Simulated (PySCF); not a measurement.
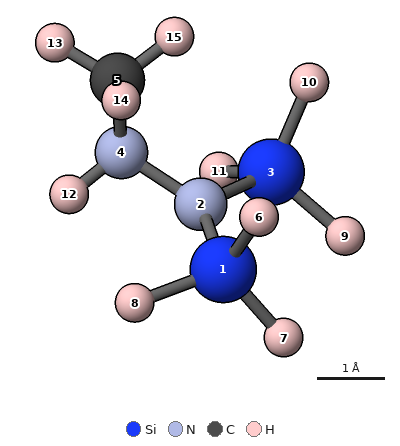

*The structure as given in the input (ball-and-stick view, seen at a tilt; atoms are numbered from 1 in the order of the input).*

Bond lengths as drawn: C–H 1.10 to 1.11 Å, C–N 1.46 Å, H–N 1.03 Å, H–Si 1.43 to 1.49 Å, N–N 1.43 Å and N–Si 1.73 Å.

**CH10N2Si2: geometry relaxation**

The run: geometry relaxation of CH10N2Si2. Method and program: PBE0-D3(BJ)/def2-SVP geometry optimisation, gas phase (PySCF 2.14.0).

## Output
```
step   0  E = -731.87167143  max force = 0.024544
step   1  E = -731.87853158  max force = 0.003812
step   2  E = -731.87892611  max force = 0.002579
step   3  E = -731.87920025  max force = 0.001761
step   4  E = -731.87933614  max force = 0.002020
step   5  E = -731.87943329  max force = 0.001692
step   6  E = -731.87948888  max force = 0.000928
step   7  E = -731.87953596  max force = 0.000734
step   8  E = -731.87957111  max force = 0.000823
step   9  E = -731.87958951  max force = 0.000400
step  10  E = -731.87959658  max force = 0.000276
optimisation converged
```

## Trajectory as extended XYZ (Å, eV, eV/Å), 11 frames, from step=0 to step=10
```
15
Properties=species:S:1:pos:R:3:forces:R:3 step=0 energy=-19915.24257
Si   -0.9681   -1.5542    0.3166   -0.4983   1.2621  -0.2052
N     0.2607   -0.4571   -0.2212    0.1053   0.3938  -0.2454
Si    1.9165   -0.3658    0.2538   -0.1009   0.0854   0.2811
N    -0.0364    0.7263   -0.9626   -1.0717  -0.1231  -0.0729
C    -0.7814    1.7059   -0.1826    0.0448  -0.0082  -0.0470
H    -1.6478   -1.0854    1.5506   -0.1922  -0.1577   0.2950
H    -0.3449   -2.8276    0.4957    0.4126  -1.1844   0.2406
H    -1.9617   -1.5167   -0.7782   -0.3558  -0.2236  -0.2118
H     2.2753   -1.6785    0.8054    0.2256  -0.4713   0.1910
H     2.1303    0.6435    1.3228    0.1353   0.2118   0.1557
H     2.6726    0.0021   -0.9284    0.6411   0.1051  -0.5260
H    -0.6412    0.4418   -1.7429    0.3969   0.0587  -0.0194
H    -0.9781    2.5960   -0.8099    0.1291  -0.1408   0.1418
H    -1.7567    1.3576    0.2281    0.1493  -0.0793  -0.1250
H    -0.1499    1.9867    0.6675   -0.0209   0.2714   0.1475
15
Properties=species:S:1:pos:R:3:forces:R:3 step=1 energy=-19915.42924
Si   -0.9718   -1.5161    0.2966   -0.1055   0.0048  -0.0004
N     0.2825   -0.4055   -0.2222   -0.0935   0.1242  -0.0546
Si    1.9818   -0.3704    0.1901    0.0934   0.0329   0.0531
N    -0.0692    0.7957   -0.9079   -0.0102  -0.1167   0.1960
C    -0.8702    1.7060   -0.1183    0.1138   0.0254   0.0229
H    -1.6861   -1.1539    1.5678    0.0410   0.0394  -0.0553
H    -0.3600   -2.8533    0.4974    0.0886  -0.1120   0.0059
H    -2.0031   -1.5669   -0.7918    0.0409   0.0167   0.0208
H     2.3374   -1.7037    0.7737   -0.0563   0.0463   0.0172
H     2.2747    0.6937    1.2070    0.0034  -0.0383  -0.0314
H     2.8401   -0.1009   -1.0008   -0.0656  -0.0428  -0.0410
H    -0.5609    0.5383   -1.7617    0.0329   0.0327  -0.0948
H    -1.0691    2.6077   -0.7167   -0.0323   0.0020   0.0061
H    -1.8397    1.2934    0.2291   -0.0193  -0.0201  -0.0154
H    -0.2982    2.0112    0.7725   -0.0314   0.0056  -0.0290
15
Properties=species:S:1:pos:R:3:forces:R:3 step=2 energy=-19915.43998
Si   -0.9629   -1.5154    0.2989   -0.0264  -0.0477  -0.0251
N     0.2815   -0.3951   -0.2203   -0.0604   0.1014  -0.0052
Si    1.9806   -0.3769    0.1906    0.0456   0.0189  -0.0416
N    -0.0618    0.8103   -0.8972   -0.0008  -0.0616   0.1326
C    -0.8830    1.7078   -0.1147    0.0225  -0.0155  -0.0293
H    -1.6662   -1.1486    1.5711    0.0004   0.0129  -0.0046
H    -0.3324   -2.8527    0.4924    0.0125   0.0021  -0.0032
H    -1.9952   -1.5647   -0.7852   -0.0020  -0.0107   0.0007
H     2.3027   -1.7048    0.7988   -0.0120   0.0057   0.0273
H     2.3033    0.6965    1.1844    0.0001   0.0004  -0.0146
H     2.8219   -0.1542   -1.0210   -0.0041  -0.0259  -0.0164
H    -0.5265    0.5689   -1.7720    0.0432   0.0214  -0.0191
H    -1.0771    2.6160   -0.7050   -0.0157  -0.0038  -0.0023
H    -1.8588    1.2824    0.2001   -0.0079   0.0030   0.0051
H    -0.3380    2.0057    0.7940    0.0050  -0.0006  -0.0043
15
Properties=species:S:1:pos:R:3:forces:R:3 step=3 energy=-19915.44744
Si   -0.9638   -1.5124    0.2974    0.0741  -0.0565  -0.0316
N     0.2831   -0.3857   -0.2065   -0.0254   0.0086   0.0906
Si    1.9879   -0.3802    0.1833   -0.0371  -0.0397  -0.0724
N    -0.0458    0.8249   -0.8693   -0.0140   0.0553   0.0050
C    -0.9009    1.7027   -0.1041   -0.0267  -0.0070  -0.0425
H    -1.6642   -1.1469    1.5695   -0.0220  -0.0078   0.0167
H    -0.3215   -2.8495    0.4804   -0.0377   0.0521   0.0000
H    -1.9936   -1.5568   -0.7878   -0.0142  -0.0189  -0.0101
H     2.2826   -1.6883    0.8437    0.0301  -0.0188   0.0153
H     2.3490    0.7213    1.1284   -0.0092   0.0308  -0.0125
H     2.8046   -0.2316   -1.0566    0.0363  -0.0126   0.0098
H    -0.4658    0.6049   -1.7723    0.0212   0.0133   0.0062
H    -1.0868    2.6178   -0.6867    0.0021  -0.0055  -0.0041
H    -1.8842    1.2636    0.1679    0.0076   0.0033   0.0132
H    -0.3923    1.9915    0.8276    0.0151   0.0036   0.0164
15
Properties=species:S:1:pos:R:3:forces:R:3 step=4 energy=-19915.45114
Si   -0.9641   -1.5163    0.2952    0.0637  -0.0134  -0.0486
N     0.2805   -0.3797   -0.1943   -0.0260  -0.0024   0.1039
Si    1.9901   -0.3862    0.1752   -0.0445  -0.0343  -0.0460
N    -0.0380    0.8376   -0.8481    0.0076   0.0544  -0.0403
C    -0.9113    1.7064   -0.0954   -0.0278  -0.0154  -0.0102
H    -1.6730   -1.1604    1.5657   -0.0171  -0.0087   0.0116
H    -0.3140   -2.8491    0.4735   -0.0289   0.0385   0.0050
H    -1.9894   -1.5648   -0.7944   -0.0120  -0.0175  -0.0079
H     2.2792   -1.6740    0.8791    0.0243  -0.0128  -0.0060
H     2.3707    0.7441    1.0768   -0.0069   0.0280  -0.0115
H     2.7971   -0.2927   -1.0771    0.0367  -0.0084   0.0128
H    -0.4279    0.6340   -1.7682    0.0015  -0.0077   0.0198
H    -1.0902    2.6244   -0.6755    0.0105  -0.0058  -0.0047
H    -1.8984    1.2617    0.1535    0.0105   0.0006   0.0119
H    -0.4230    1.9903    0.8489    0.0085   0.0050   0.0102
15
Properties=species:S:1:pos:R:3:forces:R:3 step=5 energy=-19915.45378
Si   -0.9693   -1.5200    0.2878    0.0308   0.0025  -0.0362
N     0.2768   -0.3767   -0.1797   -0.0064  -0.0101   0.0870
Si    1.9909   -0.3883    0.1672   -0.0187  -0.0243  -0.0071
N    -0.0333    0.8444   -0.8300    0.0212   0.0294  -0.0544
C    -0.9136    1.7091   -0.0828   -0.0217   0.0042   0.0063
H    -1.6995   -1.1720    1.5491   -0.0080  -0.0020  -0.0007
H    -0.3151   -2.8473    0.4741   -0.0047   0.0063   0.0084
H    -1.9811   -1.5792   -0.8147   -0.0004  -0.0059  -0.0044
H     2.2881   -1.6552    0.9067    0.0075  -0.0056  -0.0124
H     2.3817    0.7721    1.0252   -0.0044   0.0105  -0.0073
H     2.7938   -0.3409   -1.0914    0.0128  -0.0034   0.0051
H    -0.4074    0.6477   -1.7578   -0.0221  -0.0035   0.0133
H    -1.0927    2.6252   -0.6655    0.0038   0.0017   0.0002
H    -1.8999    1.2604    0.1622    0.0077  -0.0012   0.0036
H    -0.4313    1.9960    0.8642    0.0027   0.0014  -0.0012
15
Properties=species:S:1:pos:R:3:forces:R:3 step=6 energy=-19915.45529
Si   -0.9710   -1.5256    0.2808   -0.0085   0.0039  -0.0235
N     0.2727   -0.3743   -0.1691   -0.0038   0.0247   0.0477
Si    1.9890   -0.3900    0.1646    0.0147  -0.0070   0.0017
N    -0.0356    0.8471   -0.8228    0.0233  -0.0160  -0.0368
C    -0.9105    1.7164   -0.0745   -0.0051   0.0051   0.0265
H    -1.7261   -1.1822    1.5292   -0.0009   0.0050  -0.0092
H    -0.3101   -2.8458    0.4828    0.0118  -0.0122   0.0080
H    -1.9658   -1.6001   -0.8370    0.0057   0.0013  -0.0007
H     2.2938   -1.6481    0.9167   -0.0096   0.0047  -0.0072
H     2.3831    0.7855    1.0005    0.0014  -0.0045  -0.0003
H     2.7913   -0.3631   -1.0957   -0.0066   0.0005  -0.0019
H    -0.4148    0.6482   -1.7478   -0.0220  -0.0058   0.0029
H    -1.0951    2.6279   -0.6626    0.0018   0.0005   0.0002
H    -1.8934    1.2683    0.1839    0.0020  -0.0014  -0.0031
H    -0.4193    2.0110    0.8658   -0.0042   0.0011  -0.0044
15
Properties=species:S:1:pos:R:3:forces:R:3 step=7 energy=-19915.45657
Si   -0.9726   -1.5306    0.2719   -0.0234  -0.0110  -0.0053
N     0.2690   -0.3706   -0.1564    0.0107   0.0377   0.0150
Si    1.9877   -0.3899    0.1630    0.0287  -0.0050  -0.0027
N    -0.0400    0.8477   -0.8173    0.0067  -0.0330  -0.0078
C    -0.9053    1.7235   -0.0644    0.0045   0.0114   0.0175
H    -1.7609   -1.1875    1.4998    0.0019   0.0088  -0.0115
H    -0.3031   -2.8422    0.4991    0.0149  -0.0153   0.0056
H    -1.9413   -1.6243   -0.8675    0.0071   0.0048   0.0002
H     2.2964   -1.6427    0.9220   -0.0144   0.0087   0.0041
H     2.3884    0.7953    0.9818    0.0047  -0.0121   0.0057
H     2.7850   -0.3792   -1.1012   -0.0174   0.0052  -0.0057
H    -0.4326    0.6419   -1.7352   -0.0149   0.0003  -0.0042
H    -1.0994    2.6283   -0.6597   -0.0026   0.0034   0.0018
H    -1.8827    1.2761    0.2139   -0.0022  -0.0003  -0.0068
H    -0.4004    2.0294    0.8651   -0.0043  -0.0035  -0.0060
15
Properties=species:S:1:pos:R:3:forces:R:3 step=8 energy=-19915.45753
Si   -0.9714   -1.5364    0.2642   -0.0227  -0.0152   0.0027
N     0.2656   -0.3647   -0.1428    0.0146   0.0423  -0.0045
Si    1.9869   -0.3911    0.1619    0.0233  -0.0050  -0.0121
N    -0.0461    0.8490   -0.8117   -0.0114  -0.0315   0.0092
C    -0.9018    1.7328   -0.0556    0.0102   0.0036   0.0090
H    -1.7949   -1.1917    1.4679    0.0013   0.0085  -0.0082
H    -0.2909   -2.8375    0.5200    0.0086  -0.0072   0.0020
H    -1.9104   -1.6510   -0.8980    0.0039   0.0017   0.0003
H     2.2940   -1.6418    0.9242   -0.0099   0.0083   0.0096
H     2.4000    0.7969    0.9697    0.0059  -0.0107   0.0080
H     2.7735   -0.3924   -1.1091   -0.0145   0.0074  -0.0046
H    -0.4529    0.6362   -1.7220   -0.0006  -0.0011  -0.0059
H    -1.1040    2.6317   -0.6573   -0.0003   0.0010   0.0013
H    -1.8748    1.2875    0.2398   -0.0047   0.0015  -0.0056
H    -0.3846    2.0478    0.8637   -0.0037  -0.0036  -0.0012
15
Properties=species:S:1:pos:R:3:forces:R:3 step=9 energy=-19915.45803
Si   -0.9701   -1.5397    0.2593   -0.0072  -0.0105   0.0058
N     0.2641   -0.3593   -0.1312    0.0149   0.0197  -0.0065
Si    1.9878   -0.3923    0.1598    0.0054  -0.0075  -0.0129
N    -0.0504    0.8501   -0.8057   -0.0206  -0.0083   0.0144
C    -0.9014    1.7385   -0.0488    0.0069  -0.0013  -0.0056
H    -1.8213   -1.1903    1.4417   -0.0008   0.0050  -0.0031
H    -0.2821   -2.8324    0.5397    0.0001   0.0013  -0.0002
H    -1.8843   -1.6714   -0.9208    0.0008  -0.0024  -0.0005
H     2.2921   -1.6421    0.9240   -0.0010   0.0029   0.0069
H     2.4146    0.7943    0.9621    0.0032  -0.0041   0.0056
H     2.7614   -0.4002   -1.1190   -0.0050   0.0058  -0.0015
H    -0.4639    0.6329   -1.7122    0.0067  -0.0006  -0.0023
H    -1.1059    2.6346   -0.6537    0.0008   0.0019   0.0015
H    -1.8732    1.2953    0.2534   -0.0036   0.0023  -0.0028
H    -0.3791    2.0572    0.8662   -0.0006  -0.0041   0.0012
15
Properties=species:S:1:pos:R:3:forces:R:3 step=10 energy=-19915.45822
Si   -0.9690   -1.5410    0.2582    0.0020  -0.0007   0.0039
N     0.2638   -0.3562   -0.1249    0.0065   0.0018  -0.0038
Si    1.9889   -0.3938    0.1576   -0.0048  -0.0039  -0.0073
N    -0.0524    0.8512   -0.8013   -0.0142   0.0066   0.0086
C    -0.9032    1.7410   -0.0459    0.0030  -0.0052  -0.0065
H    -1.8344   -1.1864    1.4284   -0.0017   0.0018  -0.0004
H    -0.2777   -2.8287    0.5534   -0.0029   0.0041  -0.0003
H    -1.8701   -1.6836   -0.9307   -0.0005  -0.0044  -0.0007
H     2.2925   -1.6444    0.9205    0.0029  -0.0010   0.0007
H     2.4245    0.7893    0.9602    0.0005   0.0007   0.0019
H     2.7540   -0.4011   -1.1263    0.0017   0.0023   0.0006
H    -0.4652    0.6330   -1.7079    0.0073  -0.0026   0.0002
H    -1.1045    2.6380   -0.6507    0.0024   0.0006   0.0010
H    -1.8768    1.3001    0.2537   -0.0021   0.0021  -0.0007
H    -0.3822    2.0577    0.8704    0.0000  -0.0022   0.0027
```

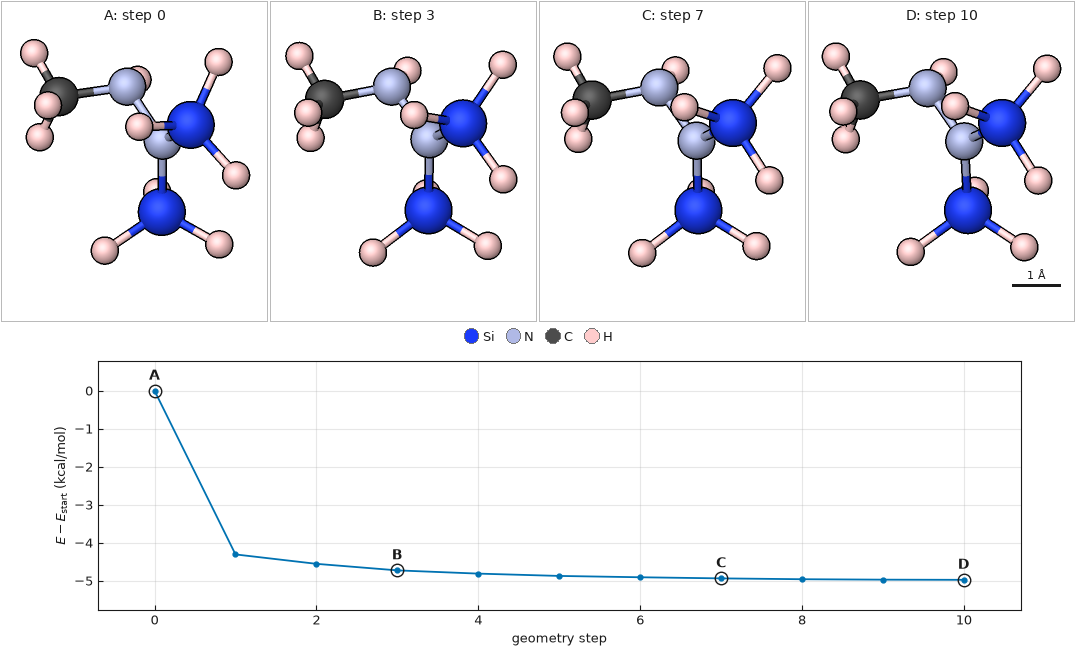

*Frames of the relaxation (ball-and-stick view, seen at a tilt) above the curves, on which the letters mark them (steps are counted from 0).*

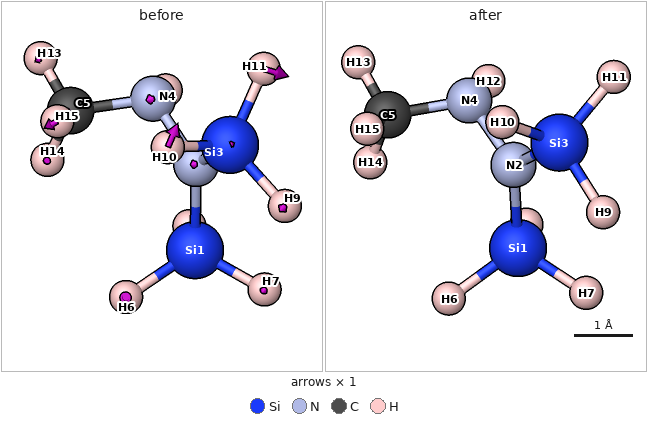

*Before (left) and after (right) the relaxation, at one scale (ball-and-stick view, seen at a tilt). The pink arrows give the displacements, at true length.*

Over 10 geometry steps the energy falls by 4.97 kcal/mol. Largest force component: 1.3 eV/Å at the start, 0.014 eV/Å at the end. The atom that moves furthest after the best rigid fit is H11 (0.49 Å). By element the largest moves are H 0.49 Å, N 0.18 Å, C 0.14 Å, Si 0.10 Å. Among the contacts that change: Si1–H7 1.429 → 1.491 Å, Si3–H11 1.451 → 1.495 Å, Si3–H9 1.468 → 1.496 Å, N2–Si3 1.725 → 1.749 Å. Among the angles that change: N2–Si1–H8 103.3° → 108.3°, N2–Si3–H11 106.8° → 111.5°, H9–Si3–H11 113.9° → 109.3°. (Atoms are counted from 1 in the order of the input.)

The run was set up as follows.

## The input
```
{"job": {"xc": "PBE0", "basis": "def2-SVP", "d3": "d3bj", "grid": 2, "kind": "geom", "shake": 0.01}, "charge": 0, "multiplicity": 1}
Si    -0.968081    -1.554200     0.316587
N      0.260670    -0.457110    -0.221180
Si     1.916531    -0.365757     0.253784
N     -0.036361     0.726315    -0.962585
C     -0.781433     1.705870    -0.182567
H     -1.647790    -1.085350     1.550594
H     -0.344919    -2.827631     0.495687
H     -1.961717    -1.516715    -0.778241
H      2.275252    -1.678511     0.805393
H      2.130259     0.643489     1.322794
H      2.672545     0.002143    -0.928373
H     -0.641181     0.441766    -1.742939
H     -0.978072     2.596013    -0.809920
H     -1.756693     1.357582     0.228106
H     -0.149934     1.986723     0.667533
```

The first line tells a small driver script what to run in PySCF; the rest is the geometry in Å.

Run as:
```bash
OMP_NUM_THREADS=1 python <driver script> task.json out
```

## Summary

```tsv
quantity	value
outcome	converged
total energy	−731.879597 hartree
dipole moment	1.43 D
point group	C1
hardware	1 CPU thread, shared host
wall time	80 s
peak memory	0.72 GiB
```

Hardware: one thread of Arm Neoverse V2. The machine was shared with other jobs.
